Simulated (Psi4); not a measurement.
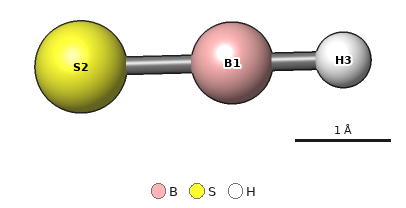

Fig. 1: The starting structure (ball-and-stick view, seen at an oblique angle; atoms are numbered from 1 in the order of the input). Bond lengths as drawn: B–H 1.17 Å and B–S 1.60 Å.

Geometry relaxation of BHS (part 1 of 4)

System: BHS (hydrogen boron sulfide), SMILES B=S.
Method: B3LYP/cc-pV(Q+d)Z, RKS (Psi4 1.11).

The geometry comes from this level: PBE0-D4/def2-TZVP.

## The program's output
```
gradient() will perform analytic gradient computation.

   => Loading Basis Set <=

    Name: CC-PV(Q+D)Z
    Role: ORBITAL
    Keyword: BASIS

         ---------------------------------------------------------
                                   SCF
                              RKS Reference
                        1 Threads,   1525 MiB Core
         ---------------------------------------------------------

  ==> Geometry <==

    Molecular point group: c1
    Full point group: Cs

    Geometry (in Angstrom), charge = 0, multiplicity = 1:

       Center              X                  Y                   Z               Mass
    ------------   -----------------  -----------------  -----------------  -----------------
         B           -1.128312141412    -0.117132119975     0.000000000000    11.009305360000
         S            0.460932736262     0.047825175368    -0.000000000000    31.972071174400
         H           -2.297066723042    -0.237666883502     0.000000000000     1.007825032230

  Running in c1 symmetry.

  Rotational constants: A = 36172725.59952  B =      0.63837  C =      0.63837 [cm^-1]
  Rotational constants: A = 1084431032003.99902  B =  19137.72332  C =  19137.72298 [MHz]
  Nuclear repulsion =   31.801084826958359

  Charge       = 0
  Multiplicity = 1
  Electrons    = 22
  Nalpha       = 11
  Nbeta        = 11

  ==> Algorithm <==

  SCF Algorithm Type is PK.
  DIIS enabled.
  MOM disabled.
  Fractional occupation disabled.
  Guess Type is SAD.
  Energy threshold   = 1.00e-08
  Density threshold  = 1.00e-08
  Integral threshold = 1.00e-12

  ==> Primary Basis <==

  Basis Set: CC-PV(Q+D)Z
    Blend: CC-PV(Q+D)Z
    Number of shells: 43
    Number of basis functions: 149
    Number of Cartesian functions: 185
    Spherical Harmonics?: true
    Max angular momentum: 4

  ==> DFT Potential <==

   => LibXC <=

    Version 7.1.2

   => Composite Functional: B3LYP <=

    B3LYP Hyb-GGA Exchange-Correlation Functional

    Deriv               =              1
    GGA                 =           TRUE
    Meta                =          FALSE

    Exchange Hybrid     =           TRUE
    MP2 Hybrid          =          FALSE

   => Exchange Functionals <=

    0.0800   Slater exchange
    0.7200         Becke 88

   => Exact (HF) Exchange <=

    0.2000               HF

   => Correlation Functionals <=

    0.1900   Vosko, Wilk & Nusair (VWN5_RPA)
    0.8100   Lee, Yang & Parr

   => LibXC Density Thresholds  <==

    XC_HYB_GGA_XC_B3LYP:  1.00E-15

   => Molecular Quadrature <=

    Radial Scheme          =       TREUTLER
    Pruning Scheme         =           NONE
    Nuclear Scheme         =       TREUTLER

    Blocking Scheme        =         OCTREE
    BS radius alpha        =              1
    Pruning alpha          =              1
    Radial Points          =             99
    Spherical Points       =            590
    Total Points           =         167592
    Total Blocks           =           1316
    Max Points             =            256
    Max Functions          =            149
    Weights Tolerance      =       1.00E-15

  ==> Integral Setup <==

  Using integral reordering PK algorithm.
  Sizing the integral batches needed.
  Building batch lookup table.
   Calculation information:
      Number of atoms:                   3
      Number of AO shells:              43
      Number of primitives:            113
      Number of atomic orbitals:       185
      Number of basis functions:       149

      Integral cutoff                 1.00e-12
      Number of threads:                 1

	Batch   1 pq = [       0,   11175] index = [             0,62445900] size =     62445900
  Task number: 3
  Buffer size: 30375000
  Buffer per thread: 2
  We computed 496537 shell quartets total.
  Whereas there are 447931 unique shell quartets.
    10.85 percent of shell quartets recomputed by reordering.

  ==> DiskJK: Disk-Based J/K Matrices <==

    J tasked:                  Yes
    K tasked:                  Yes
    wK tasked:                  No
    Memory [MiB]:             1029
    Schwarz Cutoff:          1E-12

  Cached 16.7% of DFT collocation blocks in 0.107 [GiB].

  Minimum eigenvalue in the overlap matrix is 1.6764473255E-04.
  Reciprocal condition number of the overlap matrix is 2.9163772339E-05.
    Using symmetric orthogonalization.

  ==> Pre-Iterations <==

  SCF Guess: Superposition of Atomic Densities via on-the-fly atomic UHF (no occupation information).

   -------------------------
    Irrep   Nso     Nmo
   -------------------------
     A        149     149
   -------------------------
    Total     149     149
   -------------------------

  ==> Iterations <==

                        Total Energy        Delta E     RMS |[F,P]|

   @RKS iter SAD:  -423.26559722022728   -4.23266e+02   0.00000e+00
   @RKS iter   1:  -423.59275630539145   -3.27159e-01   3.16488e-03 ADIIS/DIIS
   @RKS iter   2:  -423.55751774889882    3.52386e-02   3.30045e-03 ADIIS/DIIS
   @RKS iter   3:  -423.68161313457671   -1.24095e-01   1.30965e-03 ADIIS/DIIS
   @RKS iter   4:  -423.70418518731071   -2.25721e-02   2.49272e-04 ADIIS/DIIS
   @RKS iter   5:  -423.70502150037822   -8.36313e-04   3.44360e-05 DIIS
   @RKS iter   6:  -423.70503739486014   -1.58945e-05   4.78593e-06 DIIS
   @RKS iter   7:  -423.70503775155851   -3.56698e-07   4.42485e-07 DIIS
   @RKS iter   8:  -423.70503775479216   -3.23365e-09   4.99695e-08 DIIS
   @RKS iter   9:  -423.70503775483633   -4.41673e-11   1.54922e-08 DIIS
   @RKS iter  10:  -423.70503775484065   -4.32010e-12   1.01505e-09 DIIS
  Energy and wave function converged.

  ==> Post-Iterations <==

   Electrons on quadrature grid:
      Ntotal   =   22.0000000260 ; deviation = 2.597e-08

    Orbital Energies [Eh]
    ---------------------

    Doubly Occupied:

       1A    -88.892657     2A     -7.943951     3A     -6.806884
       4A     -5.904731     5A     -5.904731     6A     -5.904560
       7A     -0.733587     8A     -0.486565     9A     -0.386441
      10A     -0.304026    11A     -0.304026

    Virtual:

      12A     -0.052703    13A     -0.052703    14A      0.032965
      15A      0.076058    16A      0.120045    17A      0.120751
      18A      0.120751    19A      0.127457    20A      0.214982
      21A      0.214982    22A      0.234575    23A      0.234575
      24A      0.263302    25A      0.296287    26A      0.296288
      27A      0.350753    28A      0.379318    29A      0.379318
      30A      0.503977    31A      0.506739    32A      0.506739
      33A      0.609171    34A      0.644512    35A      0.707949
      36A      0.756564    37A      0.756564    38A      0.821948
      39A      0.821948    40A      0.894619    41A      0.913117
      42A      0.913117    43A      0.954438    44A      0.954438
      45A      1.005826    46A      1.005826    47A      1.039967
      48A      1.039967    49A      1.065029    50A      1.126643
      51A      1.126643    52A      1.148940    53A      1.148940
      54A      1.178330    55A      1.178330    56A      1.210877
      57A      1.256430    58A      1.256430    59A      1.474206
      60A      1.474206    61A      1.493824    62A      1.559092
      63A      1.685477    64A      1.685477    65A      1.768031
      66A      1.892951    67A      1.892952    68A      1.955153
      69A      2.103526    70A      2.332900    71A      2.332900
      72A      2.423208    73A      2.544503    74A      2.544503
      75A      2.640353    76A      2.640354    77A      2.708592
      78A      2.708592    79A      2.767485    80A      2.807720
      81A      2.807720    82A      2.838026    83A      2.844071
      84A      2.844072    85A      2.917182    86A      2.917182
      87A      2.931338    88A      2.931338    89A      3.150217
      90A      3.150217    91A      3.196413    92A      3.196413
      93A      3.202248    94A      3.202248    95A      3.361788
      96A      3.409281    97A      3.409281    98A      3.438348
      99A      3.438348   100A      3.529040   101A      3.529040
     102A      3.553440   103A      3.605809   104A      3.605809
     105A      3.693513   106A      3.693513   107A      3.795352
     108A      3.797393   109A      3.797394   110A      3.811754
     111A      3.811756   112A      3.995624   113A      3.995624
     114A      4.233666   115A      4.345818   116A      4.459476
     117A      4.459476   118A      4.941654   119A      4.941654
     120A      5.055954   121A      5.055955   122A      5.348605
     123A      5.832445   124A      5.948968   125A      5.948968
     126A      6.023660   127A      6.023661   128A      6.644537
     129A      7.017655   130A      7.017655   131A      7.097756
     132A      7.355047   133A      7.355048   134A      7.881942
     135A      8.067887   136A      8.067887   137A      8.642393
     138A      8.642393   139A      8.658698   140A      8.658698
     141A      8.834538   142A      8.834538   143A      9.200627
     144A      9.310136   145A      9.310138   146A      9.555467
     147A     10.715501   148A     16.210626   149A     19.329445

    Final Occupation by Irrep:
              A
    DOCC [    11 ]
    NA   [    11 ]
    NB   [    11 ]

  @RKS Final Energy:  -423.70503775484065

   => Energetics <=

    Nuclear Repulsion Energy =             31.8010848269583590
    One-Electron Energy =                -646.5868464261964164
    Two-Electron Energy =                 215.3279163529126947
    DFT Exchange-Correlation Energy =     -24.2471925085152300
    Empirical Dispersion Energy =           0.0000000000000000
    VV10 Nonlocal Energy =                  0.0000000000000000
    Total Energy =                       -423.7050377548406459

Computation Completed

Properties will be evaluated at   0.000000,   0.000000,   0.000000 [a0]

Properties computed using the SCF density matrix

 Multipole Moments:

 ------------------------------------------------------------------------------------
     Multipole            Electronic (a.u.)      Nuclear  (a.u.)        Total (a.u.)
 ------------------------------------------------------------------------------------

 L = 1.  Multiply by 2.5417464519 to convert [e a0] to [Debye]
 Dipole X            :          0.5242466           -1.0652455           -0.5409989
 Dipole Y            :          0.0537115           -0.1098397           -0.0561282
 Dipole Z            :          0.0000000            0.0000000            0.0000000
 Magnitude           :                                                    0.5439028

 ------------------------------------------------------------------------------------

	total time  =         34 seconds =       0.57 minutes

         ------------------------------------------------------------
                                   SCF GRAD
         ------------------------------------------------------------

  ==> Geometry <==

    Molecular point group: c1
    Full point group: Cs

    Geometry (in Angstrom), charge = 0, multiplicity = 1:

       Center              X                  Y                   Z               Mass
    ------------   -----------------  -----------------  -----------------  -----------------
         B           -1.128312141412    -0.117132119975     0.000000000000    11.009305360000
         S            0.460932736262     0.047825175368    -0.000000000000    31.972071174400
         H           -2.297066723042    -0.237666883502     0.000000000000     1.007825032230

  Nuclear repulsion =   31.801084826958359

  ==> Basis Set <==

  Basis Set: CC-PV(Q+D)Z
    Blend: CC-PV(Q+D)Z
    Number of shells: 43
    Number of basis functions: 149
    Number of Cartesian functions: 185
    Spherical Harmonics?: true
    Max angular momentum: 4

  ==> DirectJKGrad: Integral-Direct SCF Gradients <==

    Gradient:                    1
    J tasked:                  Yes
    K tasked:                  Yes
    wK tasked:                  No
    Integrals threads:           1
    Schwarz Cutoff:          1E-12

   => Molecular Quadrature <=

    Radial Scheme          =       TREUTLER
    Pruning Scheme         =           NONE
    Nuclear Scheme         =       TREUTLER

    Blocking Scheme        =         OCTREE
    BS radius alpha        =              1
    Pruning alpha          =              1
    Radial Points          =             99
    Spherical Points       =            590
    Total Points           =         167592
    Total Blocks           =           1316
    Max Points             =            256
    Max Functions          =            149
    Weights Tolerance      =       1.00E-15

  -Total Gradient:
     Atom            X                  Y                   Z
    ------   -----------------  -----------------  -----------------
       1        0.003570524666     0.000328899417     0.000000000000
       2        0.000020484793     0.000018787985    -0.000000000000
       3       -0.003590429921    -0.000347627116    -0.000000000000

	total time  =         48 seconds =       0.80 minutes

    			-----------------------------------------

    			 OPTKING 3.0: for geometry optimizations

    			        with contributions from

    			-----------------------------------------

	                            ===> Fragment 1 <==

	 Z (Atomic Numbers)          Masses                          Geom
	       5.000000            11.009305         -2.13220093 -0.22134763  0.00000000
	      16.000000            31.972071          0.87103663  0.09037648 -0.00000000
	       1.000000             1.007825         -4.34082700 -0.44912532  0.00000000

	 - Coordinate -           - BOHR/RAD -       - ANG/DEG -
	 R(1,2)           =         3.019372           1.597783
	 R(1,3)           =         2.220340           1.174954
	 L(2,1,3)         =         3.140935         179.962297
	 l(2,1,3)         =         3.141593         180.000000

	        --- Internal Coordinate Step in ANG or DEG, aJ/ANG or AJ/DEG ---
	-------------------------------------------------------------------------------
	           Coordinate      Previous         Force          Change          New
	           ----------      --------        ------          ------        ------
	               R(1,2)       1.59778       -0.00018       -0.00002       1.59776
	               R(1,3)       1.17495       -0.02972       -0.00718       1.16778
	             L(2,1,3)     179.96230        0.00000        0.01791     179.98021
	             l(2,1,3)     180.00000       -0.00000       -0.00000     180.00000
	-------------------------------------------------------------------------------

	                                 ==> Convergence Check <==

	Measures of convergence in internal coordinates in au.

	Criteria marked as inactive (o), active & met (*), and active & unmet ( ).

	----------------------------------------------------------------------------------------------~
	   Step    Total Energy     Delta E     Max Force     RMS Force      Max Disp      RMS Disp   ~
	----------------------------------------------------------------------------------------------~
	  Convergence Criteria              o    1.50e-05 *    1.00e-05 *    6.00e-05 *    4.00e-05 *~
	----------------------------------------------------------------------------------------------~
	     1    -423.70503775   -4.24e+02 o    3.61e-03      1.80e-03      1.36e-02      6.78e-03    ~
	----------------------------------------------------------------------------------------------

Next Geometry in Ang
	Fragment 1 (Ang)

	    B  -1.1306991723  -0.1172379341  -0.0000000000
	    S   0.4585437678   0.0475184012   0.0000000000
	    H  -2.2922907236  -0.2372542951   0.0000000000

    Structure for next step:
    Molecular point group: c1
    Full point group: C1

    Geometry (in Angstrom), charge = 0, multiplicity = 1:

    B           -0.116997935917     1.128474843447    -0.000000000001
    S            0.047758399388    -0.460768096641     0.000000000000
    H           -0.237014296915     2.290066394756     0.000000000000

gradient() will perform analytic gradient computation.

  ==> Geometry <==

    Molecular point group: c1
    Full point group: C1

    Geometry (in Angstrom), charge = 0, multiplicity = 1:

       Center              X                  Y                   Z               Mass
    ------------   -----------------  -----------------  -----------------  -----------------
         B           -0.116997935917     1.128474843447    -0.000000000001    11.009305360000
         S            0.047758399388    -0.460768096641     0.000000000000    31.972071174400
         H           -0.237014296915     2.290066394756     0.000000000000     1.007825032230

  Running in c1 symmetry.

  Rotational constants: A = 132759439.56804  B =      0.63919  C =      0.63919 [cm^-1]
  Rotational constants: A = 3980027871080.40234  B =  19162.41971  C =  19162.41962 [MHz]
  Nuclear repulsion =   31.823254298832531

  Charge       = 0
  Multiplicity = 1
  Electrons    = 22
  Nalpha       = 11
  Nbeta        = 11

  ==> Algorithm <==

  SCF Algorithm Type is PK.
  DIIS enabled.
  MOM disabled.
  Fractional occupation disabled.
  Guess Type is READ.
  Energy threshold   = 1.00e-08
  Density threshold  = 1.00e-08
  Integral threshold = 1.00e-12

   => Molecular Quadrature <=

    Radial Scheme          =       TREUTLER
    Pruning Scheme         =           NONE
    Nuclear Scheme         =       TREUTLER
```

Run time: the Psi4 run behind this (3 atoms in its input) took 6 min of wall time on one thread of Intel Xeon at 2.7 GHz. The host was shared with other jobs, which can slow a run.
